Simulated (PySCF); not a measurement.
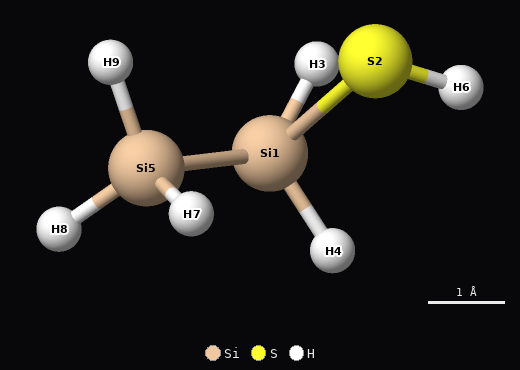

*The structure as given in the input (ball-and-stick view, seen at a tilt; atoms are numbered from 1 in the order of the input).*

Bond lengths as drawn: H–S 1.36 Å, H–Si 1.37 to 1.54 Å, Si–Si 2.33 Å and S–Si 2.35 Å.

**Geometry relaxation of Si2H6S**

System: Si2H6S.
Method: RKS PBE0-D4/def2-TZVP, density fitting (PySCF 2.14.0).

The geometry is a transition state displaced along its imaginary mode. The reaction was set up to form S2–H3 and to break Si1–S2 and Si1–H3 (atoms counted from 1 in the order of the input); sticks are drawn by distance alone.

### Input
```python
import json, numpy as np
from pyscf import gto, scf, dft, mp, cc
EV, BOHR = 27.211386245988, 0.529177210903
mol = gto.M(atom="""
Si -0.865217 -0.662298 0.102978
S 1.329447 -1.503827 0.113855
H -0.413762 -1.790049 -0.538309
H -1.085774 -0.715657 1.623726
Si -0.127406 1.474350 -0.453984
H 1.026697 -2.534153 0.955977
H 0.846644 1.901417 0.541273
H -1.243746 2.455769 -0.526984
H 0.533216 1.374449 -1.818533
""", basis="def2-tzvp", charge=0, spin=0, max_memory=8670, verbose=0)
def mean_field(mol, dm=None):
    mf = dft.RKS(mol, xc="pbe0").density_fit()
    mf.conv_tol = 1e-9; mf.grids.level = 4
    mf.kernel(dm0=dm)
    if not mf.converged: mf = mf.newton().run(mf.mo_coeff, mf.mo_occ)
    assert mf.converged
    return mf
def d4(mol):
    from pyscf.dispersion.dftd4 import DFTD4Dispersion
    real = gto.M(atom=[(mol.atom_pure_symbol(i), mol.atom_coord(i)) for i in range(9)], unit='B', charge=mol.charge, spin=None, basis='def2-svp', verbose=0)
    r = DFTD4Dispersion(real, xc="pbe0", atm=True).get_dispersion(grad=True); return r["energy"], r["gradient"]
def energy_and_gradient(mol, dm=None):
    mf = mean_field(mol, dm); e, g = d4(mol)
    return mf, (mf.e_tot + e) * EV, (mf.nuc_grad_method().kernel()[:9] + g) * EV / BOHR
out = {}
# rational-function steps on a BFGS-updated Hessian; the first Hessian (eV/A^2) comes from GFN2-xTB
H = np.load("h0.npy"); x = mol.atom_coords(unit="A").ravel(); dm = old = None; trust = 0.2; steps = []
for it in range(90):
    mol.set_geom_(x.reshape(-1, 3), unit="A"); mf, e, g = energy_and_gradient(mol, dm); g = g.ravel(); dm = mf.make_rdm1()
    print(f"relax step {it + 1}: E = {e:.6f} eV, largest force component {abs(g).max():.4f} eV/A", flush=True); steps.append([e, x.reshape(-1, 3).tolist(), (-g).reshape(-1, 3).tolist()])
    if abs(g).max() < 0.008: out['converged'] = True; break
    if old is not None:
        s, z = x - old[0], g - old[1]
        if s @ z > 1e-8: H = H + np.outer(z, z) / (s @ z) - np.outer(H @ s, H @ s) / (s @ H @ s)
        trust = max(0.03, trust / 2) if e > old[2] + 1e-4 else min(0.35, trust * 1.3)
    w, V = np.linalg.eigh(H); w = np.maximum(abs(w), 0.08); f = V.T @ g; M = np.diag(np.append(w, 0.0)); M[-1, :-1] = M[:-1, -1] = f
    dx = V @ (-f / (w - np.linalg.eigvalsh(M)[0])); big = np.linalg.norm(dx.reshape(-1, 3), axis=1).max(); dx *= min(1, trust / big)
    old = (x, g, e); x = x + dx
out.update(energy=e, forces=steps[-1][2], positions=steps[-1][1], steps=steps)
out['s2'] = mf.spin_square()[0]; out['nelec'] = mol.nelec
print(f"Total energy {out['energy']:.6f} eV, <S^2> {out['s2']:.4f}")
json.dump(out, open("out.json", "w"), default=float)
```

Command:
```bash
OMP_NUM_THREADS=4 python run.py
```

### Output
```
relax step 1: E = -26676.989957 eV, largest force component 2.6133 eV/A
relax step 2: E = -26678.075730 eV, largest force component 2.1073 eV/A
relax step 3: E = -26678.557685 eV, largest force component 2.1675 eV/A
relax step 4: E = -26678.877219 eV, largest force component 1.6604 eV/A
relax step 5: E = -26679.064365 eV, largest force component 1.0772 eV/A
relax step 6: E = -26678.399114 eV, largest force component 4.6640 eV/A
relax step 7: E = -26679.237793 eV, largest force component 0.8873 eV/A
relax step 8: E = -26678.976981 eV, largest force component 4.7505 eV/A
relax step 9: E = -26679.216743 eV, largest force component 2.4202 eV/A
relax step 10: E = -26679.332021 eV, largest force component 0.6504 eV/A
relax step 11: E = -26679.293727 eV, largest force component 1.1084 eV/A
relax step 12: E = -26679.358283 eV, largest force component 0.4290 eV/A
relax step 13: E = -26679.354478 eV, largest force component 0.5570 eV/A
relax step 14: E = -26679.365087 eV, largest force component 0.3635 eV/A
relax step 15: E = -26679.366645 eV, largest force component 0.3230 eV/A
relax step 16: E = -26679.374426 eV, largest force component 0.2501 eV/A
relax step 17: E = -26679.373689 eV, largest force component 0.2574 eV/A
relax step 18: E = -26679.379654 eV, largest force component 0.0647 eV/A
relax step 19: E = -26679.380920 eV, largest force component 0.0767 eV/A
relax step 20: E = -26679.382868 eV, largest force component 0.0904 eV/A
relax step 21: E = -26679.384811 eV, largest force component 0.0622 eV/A
relax step 22: E = -26679.385918 eV, largest force component 0.0522 eV/A
relax step 23: E = -26679.386768 eV, largest force component 0.0530 eV/A
relax step 24: E = -26679.387964 eV, largest force component 0.0830 eV/A
relax step 25: E = -26679.388897 eV, largest force component 0.0728 eV/A
relax step 26: E = -26679.389854 eV, largest force component 0.0444 eV/A
relax step 27: E = -26679.390502 eV, largest force component 0.0464 eV/A
relax step 28: E = -26679.391021 eV, largest force component 0.0413 eV/A
relax step 29: E = -26679.391563 eV, largest force component 0.0356 eV/A
relax step 30: E = -26679.391841 eV, largest force component 0.0317 eV/A
relax step 31: E = -26679.392195 eV, largest force component 0.0299 eV/A
relax step 32: E = -26679.392450 eV, largest force component 0.0170 eV/A
relax step 33: E = -26679.392639 eV, largest force component 0.0107 eV/A
relax step 34: E = -26679.392758 eV, largest force component 0.0063 eV/A
```

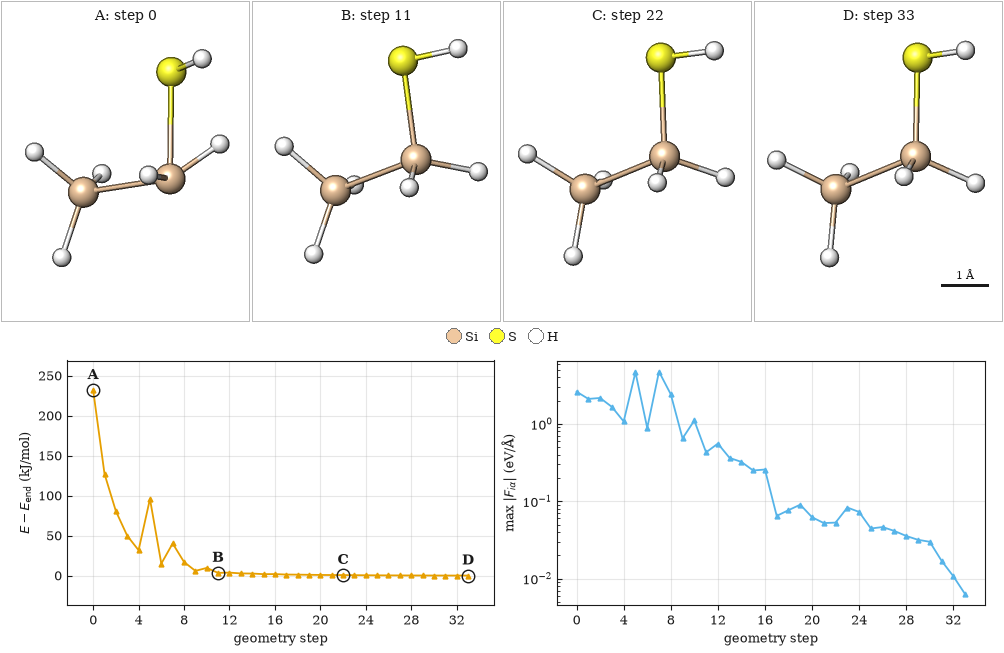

*Frames of the relaxation (ball-and-stick view, seen at a tilt) above the curves, on which the letters mark them (the first geometry is step 0 here and step 1 in the log).*

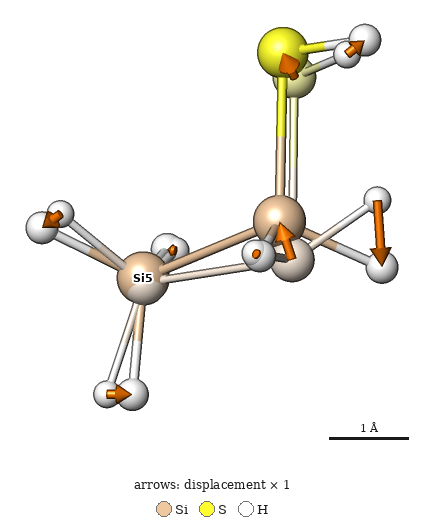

*Start (faint) and end (solid) with the displacements as orange arrows, at true length (ball-and-stick view, seen at a tilt). The two geometries are laid on each other by the best rigid fit.*

Over 33 geometry steps the energy falls by 231.8 kJ/mol. Largest force component: 2.6 eV/Å at the start, 0.0063 eV/Å at the end. The atom that moves furthest after the best rigid fit is H3 (0.85 Å). Largest moves by element: H 0.85 Å, Si 0.51 Å, S 0.44 Å. Among the contacts that change: Si1–S2 2.350 → 2.143 Å, Si1–H3 1.374 → 1.488 Å, Si1–H4 1.538 → 1.488 Å, Si5–H9 1.519 → 1.487 Å. Among the angles that change: S2–Si1–H3 53.2° → 110.7°, S2–Si1–Si5 91.9° → 106.4°, S2–Si1–H4 96.7° → 110.9°. (Atoms are counted from 1 in the order of the input.)

```
Total energy -26679.392758 eV, <S^2> 0.0000
```

### Trajectory as extended XYZ (Å, eV, eV/Å), 11 of the 34 frames kept, from step=1 to step=34
```
9
Properties=species:S:1:pos:R:3:forces:R:3 step=1 energy=-26676.98996
Si   -0.8652   -0.6623    0.1030    0.3738   2.2064   2.5930
S     1.3294   -1.5038    0.1139    0.9151   0.1105   0.8529
H    -0.4138   -1.7900   -0.5383   -0.9096  -2.6133  -1.9812
H    -1.0858   -0.7157    1.6237   -0.2709  -0.1078  -0.7974
Si   -0.1274    1.4744   -0.4540   -0.2848  -0.1788  -1.1572
H     1.0267   -2.5342    0.9560    0.0488   0.4079  -0.3994
H     0.8466    1.9014    0.5413    0.3204   0.1026   0.4012
H    -1.2437    2.4558   -0.5270    0.0213  -0.0107  -0.0038
H     0.5332    1.3744   -1.8185   -0.2141   0.0831   0.4919
9
Properties=species:S:1:pos:R:3:forces:R:3 step=4 energy=-26678.87722
Si   -0.5387   -0.7137    0.2172    1.5699  -1.6604  -1.0641
S     1.6443   -1.2183    0.5628   -1.5573  -0.3973   0.5164
H    -0.7442   -1.9700   -0.7424   -0.4744   1.4438   0.7609
H    -1.3758   -0.8158    1.4313   -0.0469  -0.0316   0.1227
Si   -0.1839    1.4545   -0.5527    0.2562   0.1369   0.8948
H     1.1829   -2.4551    0.9554    0.5784   0.5857  -0.2460
H     0.8038    1.8968    0.5157   -0.3444  -0.0338  -0.3892
H    -1.3099    2.4173   -0.5601   -0.1223  -0.0671  -0.1015
H     0.5216    1.4041   -1.8272    0.1409   0.0238  -0.4940
9
Properties=species:S:1:pos:R:3:forces:R:3 step=8 energy=-26678.97698
Si   -0.4150   -0.7712    0.2225    0.9361  -1.1291  -0.9102
S     1.6097   -1.1705    0.9205    0.5180   4.7505  -1.5855
H    -0.6292   -1.9299   -0.7861   -0.2399   0.9000   0.5223
H    -1.3762   -0.8742    1.3134   -0.4090  -0.0075   0.3667
Si   -0.2230    1.3992   -0.6511    0.0984   0.2112   0.5948
H     1.4474   -2.2962    1.3489   -0.8159  -4.4082   1.5770
H     0.6873    2.1075    0.3251   -0.2419  -0.1373  -0.2803
H    -1.5120    2.1466   -0.7180    0.0389  -0.1420  -0.0027
H     0.4113    1.3881   -1.9753    0.1153  -0.0376  -0.2821
9
Properties=species:S:1:pos:R:3:forces:R:3 step=11 energy=-26679.29373
Si   -0.3830   -0.8038    0.2258    0.8819   0.4388   0.0283
S     1.5547   -0.9522    1.2444   -0.7517  -1.1084  -0.3486
H    -0.5096   -1.8580   -0.8133   -0.0473  -0.0665   0.0930
H    -1.4621   -0.8841    1.2210   -0.2861  -0.1417   0.1118
Si   -0.2155    1.3551   -0.6808    0.0828  -0.2824  -0.0806
H     1.4262   -2.3261    1.3301    0.2468   0.8790   0.0629
H     0.6971    2.0515    0.2446    0.1277   0.2211   0.1240
H    -1.5019    2.0702   -0.7338   -0.2376   0.1098  -0.0158
H     0.3943    1.3469   -2.0378   -0.0163  -0.0497   0.0250
9
Properties=species:S:1:pos:R:3:forces:R:3 step=14 energy=-26679.36509
Si   -0.3441   -0.7739    0.2036   -0.2157  -0.3635   0.2985
S     1.5418   -1.0474    1.1995   -0.0458   0.0843  -0.0441
H    -0.5210   -1.8458   -0.8239    0.0302   0.1828   0.0053
H    -1.5004   -0.9202    1.1613    0.2625   0.0899  -0.1806
Si   -0.1848    1.3854   -0.6525   -0.0741   0.2507   0.0194
H     1.4054   -2.3689    1.3765   -0.0143  -0.0955   0.0222
H     0.6255    2.1967    0.3096   -0.0995  -0.0805  -0.1107
H    -1.5321    2.0201   -0.8081    0.1675  -0.0952  -0.0069
H     0.5099    1.3534   -1.9660   -0.0108   0.0271  -0.0031
9
Properties=species:S:1:pos:R:3:forces:R:3 step=17 energy=-26679.37369
Si   -0.3310   -0.7798    0.2212   -0.2574  -0.1444   0.0155
S     1.5410   -1.0542    1.2237   -0.0036   0.0773  -0.0115
H    -0.4944   -1.7980   -0.8645    0.0317   0.1197   0.1123
H    -1.5038   -0.9334    1.1505    0.2354   0.0394  -0.1285
Si   -0.1838    1.3823   -0.6461   -0.0757   0.1851   0.0061
H     1.3867   -2.3729    1.3915    0.0174  -0.1595   0.0513
H     0.5654    2.2365    0.3257   -0.0869  -0.0629  -0.0892
H    -1.5434    1.9699   -0.8696    0.1791  -0.0757   0.0053
H     0.5647    1.3483   -1.9331   -0.0399   0.0210   0.0387
9
Properties=species:S:1:pos:R:3:forces:R:3 step=21 energy=-26679.38481
Si   -0.3129   -0.7707    0.2085   -0.0135  -0.0170   0.0063
S     1.5126   -1.1484    1.2704   -0.0217  -0.0049  -0.0327
H    -0.4710   -1.7471   -0.9038    0.0017   0.0050   0.0049
H    -1.4968   -0.9121    1.1010    0.0215   0.0085   0.0022
Si   -0.1546    1.4062   -0.6368    0.0622   0.0441   0.0350
H     1.2920   -2.4660    1.4219    0.0018   0.0151   0.0102
H     0.4679    2.3077    0.3749   -0.0323  -0.0517  -0.0476
H    -1.5107    1.9192   -0.9665   -0.0088  -0.0077  -0.0129
H     0.6786    1.4065   -1.8700   -0.0108   0.0086   0.0347
9
Properties=species:S:1:pos:R:3:forces:R:3 step=24 energy=-26679.38796
Si   -0.3152   -0.7769    0.1752    0.0562   0.0346  -0.0304
S     1.4984   -1.1983    1.2362    0.0172   0.0806  -0.0151
H    -0.4704   -1.7208   -0.9628   -0.0250  -0.0143  -0.0166
H    -1.4999   -0.9215    1.0581   -0.0487  -0.0189   0.0407
Si   -0.1368    1.4221   -0.6030    0.0641   0.0003   0.0479
H     1.2322   -2.5012    1.4076   -0.0071  -0.0830   0.0220
H     0.3779    2.3067    0.4782   -0.0166  -0.0219  -0.0224
H    -1.4746    1.9064   -1.0269   -0.0435   0.0159  -0.0269
H     0.7929    1.4775   -1.7612    0.0033   0.0066   0.0008
9
Properties=species:S:1:pos:R:3:forces:R:3 step=27 energy=-26679.39050
Si   -0.3268   -0.7796    0.1478   -0.0034  -0.0112  -0.0345
S     1.4772   -1.2331    1.2099    0.0156  -0.0079   0.0064
H    -0.4919   -1.7015   -1.0103   -0.0063   0.0214   0.0141
H    -1.5195   -0.9343    1.0243    0.0001   0.0021   0.0057
Si   -0.1136    1.4348   -0.5757    0.0464   0.0160   0.0054
H     1.1872   -2.5322    1.3963    0.0025  -0.0012   0.0060
H     0.3067    2.2986    0.5620   -0.0228  -0.0188  -0.0298
H    -1.4220    1.9138   -1.0955    0.0008   0.0067  -0.0067
H     0.9059    1.5276   -1.6568   -0.0329  -0.0070   0.0335
9
Properties=species:S:1:pos:R:3:forces:R:3 step=31 energy=-26679.39220
Si   -0.3336   -0.7789    0.1297    0.0156   0.0086  -0.0145
S     1.4579   -1.2762    1.1952   -0.0007  -0.0246   0.0055
H    -0.5121   -1.6748   -1.0448   -0.0027  -0.0018  -0.0031
H    -1.5315   -0.9258    0.9988   -0.0115  -0.0032   0.0156
Si   -0.0867    1.4419   -0.5609    0.0100   0.0299   0.0130
H     1.1239   -2.5601    1.4165    0.0014   0.0248  -0.0049
H     0.2202    2.3100    0.6088   -0.0063  -0.0225  -0.0244
H    -1.3528    1.9082   -1.1884    0.0080  -0.0076  -0.0025
H     1.0168    1.5518   -1.5523   -0.0139  -0.0035   0.0153
9
Properties=species:S:1:pos:R:3:forces:R:3 step=34 energy=-26679.39276
Si   -0.3333   -0.7772    0.1202    0.0039  -0.0047  -0.0004
S     1.4554   -1.2973    1.1800    0.0017   0.0063  -0.0007
H    -0.5217   -1.6626   -1.0610   -0.0033   0.0006  -0.0014
H    -1.5288   -0.9252    0.9939   -0.0011   0.0014   0.0023
Si   -0.0772    1.4469   -0.5545    0.0000   0.0014   0.0002
H     1.0881   -2.5655    1.4304   -0.0012  -0.0049   0.0004
H     0.1729    2.3138    0.6270   -0.0024   0.0000  -0.0004
H    -1.3199    1.8997   -1.2354    0.0037  -0.0006  -0.0010
H     1.0655    1.5665   -1.4977   -0.0013   0.0005   0.0011
```

### Summary

- outcome: converged
- total energy: −26679.3928 eV
- largest force (length of the vector) at the end: 0.007 eV/Å
- hardware: 4 threads of Arm Neoverse V2, 23 GiB of memory available, shared host
- wall time: 4.2 min (CPU time 15 min)
- peak memory: 1.4 GiB
